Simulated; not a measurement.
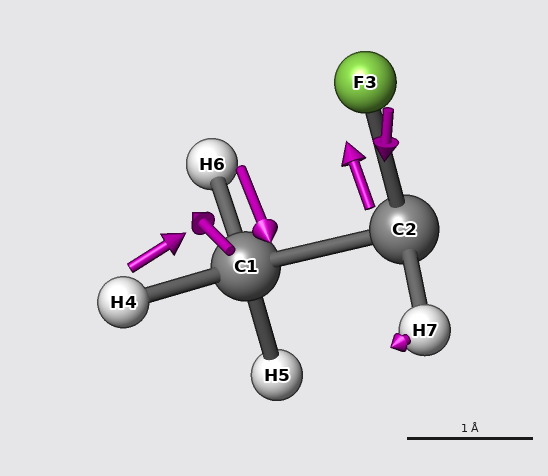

Arrows show the forces on the atoms, 0.8 Å of arrow for 1 eV/Å; forces under a tenth of the largest aren't drawn. The species has charge −1 and is a spin singlet. Level of theory: PBE0-D4/def2-TZVPPD.

On which atom is the force largest, and how large is it?

On H6: 1.19 eV/Å.

Which bond do the forces act along most?

C1–H6, now 1.140 Å: the forces pull its atoms together, so a first step downhill shortens it.

List the force components in the frame of the picture (x right, y up, z towards the viewer), in eV/Å.

| atom | Fx | Fy | Fz |
| --- | --- | --- | --- |
| C1 | −0.38 | 0.39 | −0.58 |
| C2 | −0.24 | 0.68 | −0.11 |
| F3 | −0.04 | −0.53 | −0.25 |
| H4 | 0.57 | 0.36 | −0.03 |
| H5 | −0.03 | −0.07 | −0.04 |
| H6 | 0.30 | −0.74 | 0.88 |
| H7 | −0.17 | −0.09 | 0.12 |

Cost: the run behind this (7 atoms in its input) took 0.9 s on 2 threads of AMD EPYC 9R45. Command: `dft run in.yaml --threads 2 --pin off --events-out ev --progress --plain --max-ram 3481MiB`. The host was shared, and the program was a development build.
